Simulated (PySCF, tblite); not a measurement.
# C₂H₆FNSi: bond homolysis, EPR parameters, part 4 of 4

tblite 0.8.0 and PySCF 2.14.0. Atoms count from 0. Earlier steps stand in the parts before.

## Step 29: Single point (CH4NSi radical): wB97X-D3(BJ)/def2-TZVP

Geometry: GFN2-xTB.

What the job is given:

```
{"job": {"kind": "sp", "xc": "wB97X", "basis": "def2-TZVP", "d3": "d3bj", "grid": 2}, "charge": 0, "multiplicity": 2}
C     -0.842778    -0.649704     0.556192
N      0.359266    -0.626732     0.754362
Si     1.878314     0.080211     0.364550
H     -1.540996    -1.308999     1.055221
H      2.322142     0.595096     1.657976
H      2.645435    -1.072860    -0.100810
H      1.874096     1.143120    -0.645278
```

Output:

```text
coarse grid: 6256 points
cycle   1  E = -384.7649891029  dE =  1.221e-01  |g| = 2.086e-01  |ddm| = 1.474e+00
cycle   2  E = -384.7732776811  dE = -8.289e-03  |g| = 2.037e-01  |ddm| = 2.198e-01
cycle   3  E = -384.7889535065  dE = -1.568e-02  |g| = 4.445e-02  |ddm| = 1.120e-01
cycle   4  E = -384.7899984646  dE = -1.045e-03  |g| = 1.217e-02  |ddm| = 4.069e-02
cycle   5  E = -384.7901085217  dE = -1.101e-04  |g| = 3.450e-03  |ddm| = 1.539e-02
cycle   6  E = -384.7901315978  dE = -2.308e-05  |g| = 1.737e-03  |ddm| = 8.421e-03
cycle   7  E = -384.7901408869  dE = -9.289e-06  |g| = 9.480e-04  |ddm| = 4.965e-03
final grid: 55616 points
cycle   8  E = -384.7840462523  dE = -1.549e-05  |g| = 1.020e-03  |ddm| = 1.055e-02
cycle   9  E = -384.7840477695  dE = -1.517e-06  |g| = 5.365e-04  |ddm| = 1.629e-03
cycle  10  E = -384.7840484476  dE = -6.780e-07  |g| = 3.645e-04  |ddm| = 8.759e-04
cycle  11  E = -384.7840488158  dE = -3.682e-07  |g| = 2.577e-04  |ddm| = 7.308e-04
cycle  12  E = -384.7840490039  dE = -1.882e-07  |g| = 1.324e-04  |ddm| = 6.375e-04
cycle  13  E = -384.7840490428  dE = -3.890e-08  |g| = 4.509e-05  |ddm| = 2.805e-04
cycle  14  E = -384.7840490486  dE = -5.749e-09  |g| = 2.083e-05  |ddm| = 1.093e-04
converged SCF energy = -384.7840490486
```

It took 12 s on 1 thread of Intel Xeon at 2.50GHz, shared host; peak memory 0.49 GiB.

## Step 30: Bond homolysis: wB97X-D3(BJ)/def2-TZVP

This step combines the energies above: geometries from GFN2-xTB, zero-point and thermal terms from GFN2-xTB.

What the job is given:

```
{"job": {"kind": "bd", "cap": 8, "level": {"xc": "wB97X", "basis": "def2-TZVP", "d3": "d3bj"}}, "charge": 0, "multiplicity": 1}
F     -0.739019     1.107322    -1.108808
C     -1.562865     0.252060    -0.432076
C     -0.831600    -0.630209     0.547346
N      0.379261    -0.678302     0.814818
Si     1.853622     0.085838     0.358211
H     -2.074046    -0.367865    -1.179013
H     -2.302032     0.863501     0.100351
H     -1.519593    -1.304973     1.067876
H      2.304560     0.599346     1.651541
H      2.629346    -1.067590    -0.096089
H      1.873216     1.146214    -0.647335
```

Output (the driver's rows laid out field by field):

```text
homolysis bond by bond, wB97X-D3(BJ)/def2-TZVP // GFN2-xTB

row 1
  atoms                   4 8
  elements                Si H
  length                  1.4628
  fragments               formula C2H5FNSi, charge 0, multiplicity 2, smiles FC/C=N\[SiH2], kept yes, pieces 1, point_group Cs, largest_spin Si 0.811; formula H, charge 0, multiplicity 2, smiles [H], kept yes, pieces 1
  electronic              420.74
  zero_kelvin             396.92
  enthalpy                402.78
  free_energy             367.76

row 2
  atoms                   2 7
  elements                C H
  length                  1.0953
  fragments               formula C2H5FNSi, charge 0, multiplicity 2, smiles FC/[C]=N\[SiH3], kept yes, pieces 1, point_group Cs, largest_spin C 0.58; formula H, charge 0, multiplicity 2, smiles [H], kept yes, pieces 1
  electronic              400.53
  zero_kelvin             368.62
  enthalpy                375.31
  free_energy             338.26

row 3
  atoms                   0 1
  elements                F C
  length                  1.3668
  fragments               formula F, charge 0, multiplicity 2, smiles [F], kept yes, pieces 1; formula C2H6NSi, charge 0, multiplicity 2, smiles [CH2]/C=N\[SiH3], kept yes, pieces 1, point_group C1, largest_spin C 0.702
  electronic              424.17
  zero_kelvin             408.63
  enthalpy                413.28
  free_energy             369.33

row 4
  atoms                   3 4
  elements                N Si
  length                  1.7222
  fragments               formula C2H3FN, charge 0, multiplicity 2, smiles [N]=CCF, kept yes, pieces 1, point_group Cs, largest_spin N 0.941; formula H3Si, charge 0, multiplicity 2, smiles [SiH3], kept yes, pieces 1, point_group C3v, largest_spin Si 1.015
  electronic              374.7
  zero_kelvin             357.01
  enthalpy                361.49
  free_energy             311.02

row 5
  atoms                   1 5
  elements                C H
  length                  1.0971
  fragments               formula C2H5FNSi, charge 0, multiplicity 2, smiles F[CH]/C=N\[SiH3], kept yes, pieces 1, point_group C1, largest_spin C 0.613; formula H, charge 0, multiplicity 2, smiles [H], kept yes, pieces 1
  electronic              385.49
  zero_kelvin             351.01
  enthalpy                357.38
  free_energy             321.13

row 6
  atoms                   1 2
  elements                C C
  length                  1.5075
  fragments               formula CH2F, charge 0, multiplicity 2, smiles [CH2]F, kept yes, pieces 1, point_group Cs, largest_spin C 0.947; formula CH4NSi, charge 0, multiplicity 2, smiles [CH]=N[SiH3], kept yes, pieces 1, point_group Cs, largest_spin C 0.625
  electronic              366.1
  zero_kelvin             340.85
  enthalpy                346.82
  free_energy             290.26
```

Run time: 4.3 min. Hardware: 1 thread of Intel Xeon at 2.50GHz, shared host; peak memory 0.49 GiB.

Some single points behind these values are not shown above.

Dissociation energies (kJ/mol, gas phase, 298 K for the thermal columns):

```
  bond               fragments  electronic  enthalpy  free energy
Si4–H8     FC/C=N\[SiH2] + [H]       420.7     402.8        367.8
 C2–H7   FC/[C]=N\[SiH3] + [H]       400.5     375.3        338.3
 F0–C1  [F] + [CH2]/C=N\[SiH3]       424.2     413.3        369.3
N3–Si4        [N]=CCF + [SiH3]       374.7     361.5        311.0
 C1–H5  F[CH]/C=N\[SiH3] + [H]       385.5     357.4        321.1
 C1–C2   [CH2]F + [CH]=N[SiH3]       366.1     346.8        290.3
```

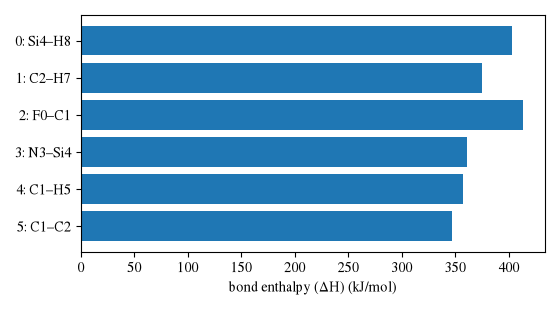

Dissociation energies, as enthalpies.

## Step 31: EPR parameters (CH4NSi radical): UKS B3LYP, pcH-1 on C H N Si

What the job is given:

```
{"job": {"kind": "epr", "basis": "pcH-1"}, "charge": 0, "multiplicity": 2}
C     -0.842778    -0.649704     0.556192
N      0.359266    -0.626732     0.754362
Si     1.878314     0.080211     0.364550
H     -1.540996    -1.308999     1.055221
H      2.322142     0.595096     1.657976
H      2.645435    -1.072860    -0.100810
H      1.874096     1.143120    -0.645278
```

With the program's defaults for keys left out, this is: UKS B3LYP, pcH-1 on C H N Si, non-relativistic, mean-field spin-orbit, GIAO.

Output:

```text
UKS, coarse grid
  cycle   1  E = -384.68166194  |g| = 2.33e-01
  cycle   2  E = -384.64012242  |g| = 3.83e-01
  cycle   3  E = -384.69864295  |g| = 9.48e-02
  cycle   4  E = -384.70241814  |g| = 2.09e-02
  cycle   5  E = -384.70265737  |g| = 5.00e-03
  cycle   6  E = -384.70267201  |g| = 1.10e-03
  cycle   7  E = -384.70267435  |g| = 4.22e-04
UKS, final grid
  cycle   1  E = -384.70268029  |g| = 3.29e-04
  cycle   2  E = -384.70268029  |g| = 5.92e-04
  cycle   3  E = -384.70268044  |g| = 1.20e-04
  cycle   4  E = -384.70268047  |g| = 7.78e-05
  cycle   5  E = -384.70268048  |g| = 1.33e-05
  cycle   6  E = -384.70268048  |g| = 6.05e-06
internal stability: stable
E = -384.70268048 Eh   <S^2> = 0.7526 (exact 0.7500)
g shifts (ppm)      1          2          3
  rmc          -169       -169       -169
  gc             34         11         -1
  oz_so       -4179       -166       1057
  total       -4315       -324        886
hyperfine (MHz)  atom isotope    a_iso     a_fc   dipolar eigenvalues
    0   13C     291.55     291.82    -52.23    -46.21     98.44
    1   14N       3.22       3.31    -18.36    -14.45     32.81
    2  29Si     -48.11     -48.16     -9.42      3.17      6.25
    3    1H     249.74     249.78    -18.81     -7.10     25.91
    4    1H      -3.04      -3.04     -2.96     -1.97      4.93
    5    1H      -3.07      -3.07     -2.96     -1.97      4.94
    6    1H      45.04      45.04     -2.73     -1.53      4.27
```

It took 39 s on 1 thread of Intel Xeon at 2.50GHz, shared host; peak memory 0.5 GiB.

Principal g values 1.99800, 2.00200, 2.00321; g(iso) = 2.00107, against 2.00232 for a free electron.

Mean a(iso) over the nuclei that a row names, and the largest dipolar term of the row (other rows stand at the frozen geometry):

```
    nuclei  isotope  a(iso) (MHz)  a(iso) (G, at g = 2.0023)  largest dipolar term (MHz)
        C0      13C         291.5                      104.0                        98.4
        H3       1H         249.7                       89.1                        25.9
       Si2     29Si         -48.1                      -17.2                        -9.4
H4, H5, H6       1H          13.0                        4.6                         4.9
        N1      14N           3.2                        1.1                        32.8
```

Mulliken spin populations:

```
atom  value (e)
  C0       0.63
  N1       0.23
 Si2       0.02
  H3       0.09
  H4       0.00
  H5       0.00
  H6       0.04
```

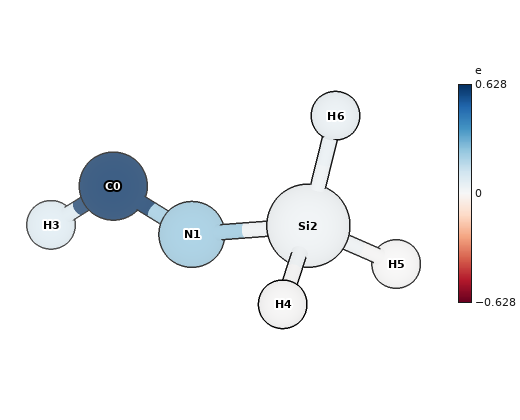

Mulliken spin populations, as colours on the atoms.

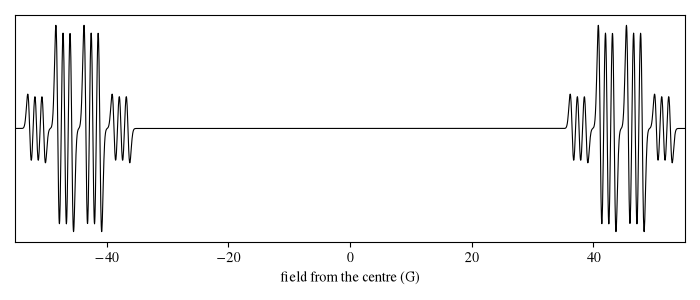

First-order isotropic spectrum (first derivative, main isotopes with spin only, couplings over 0.8 MHz, Gaussian width 0.3 G; couplings of the frozen geometry, rotation of groups not averaged beyond the rows shown).

## Step 32: Spectra of the species

What the job is given:

```
{"job": {"kind": "bd", "cap": 8, "level": {"xc": "wB97X", "basis": "def2-TZVP", "d3": "d3bj"}, "spectra": true}, "charge": 0, "multiplicity": 1}
F     -0.739019     1.107322    -1.108808
C     -1.562865     0.252060    -0.432076
C     -0.831600    -0.630209     0.547346
N      0.379261    -0.678302     0.814818
Si     1.853622     0.085838     0.358211
H     -2.074046    -0.367865    -1.179013
H     -2.302032     0.863501     0.100351
H     -1.519593    -1.304973     1.067876
H      2.304560     0.599346     1.651541
H      2.629346    -1.067590    -0.096089
H      1.873216     1.146214    -0.647335
```

Output:

```text
epr [CH]=N[SiH3] +0: UKS B3LYP, pcH-1 on C H N Si, non-relativistic, mean-field spin-orbit, GIAO
```

Wall time 39 s (1 thread of Intel Xeon at 2.50GHz, shared host); peak memory 0.5 GiB.

This step only lists the spectra that were run on the species above.

## Step 33: What came out

What follows sums up all 4 parts.

| quantity | value |
| --- | --- |
| strongest single infrared mode (GFN2-xTB) | 817 cm⁻¹, 434 km/mol |
| zero-point energy (GFN2-xTB) | 45.9 kcal/mol |
| bond enthalpy (ΔH), Si4–H8 (wB97X-D3(BJ)/def2-TZVP) | 402.8 kJ/mol |
| bond enthalpy (ΔH), C2–H7 (wB97X-D3(BJ)/def2-TZVP) | 375.3 kJ/mol |
| bond enthalpy (ΔH), F0–C1 (wB97X-D3(BJ)/def2-TZVP) | 413.3 kJ/mol |
| bond enthalpy (ΔH), N3–Si4 (wB97X-D3(BJ)/def2-TZVP) | 361.5 kJ/mol |
| bond enthalpy (ΔH), C1–H5 (wB97X-D3(BJ)/def2-TZVP) | 357.4 kJ/mol |
| bond enthalpy (ΔH), C1–C2 (wB97X-D3(BJ)/def2-TZVP) | 346.8 kJ/mol |

In words: All 27 modes are real, so the xTB geometry is a minimum. The strongest single mode, at 817 cm⁻¹, moves mainly H8, H10 and H9. Unscaled tight-binding wavenumbers are off by several per cent, some by more. Its intensities can rank the bands wrongly. At wB97X-D3(BJ)/def2-TZVP the bond enthalpy (ΔH) runs from 346.8 kJ/mol (C1–C2) to 413.3 kJ/mol (F0–C1).
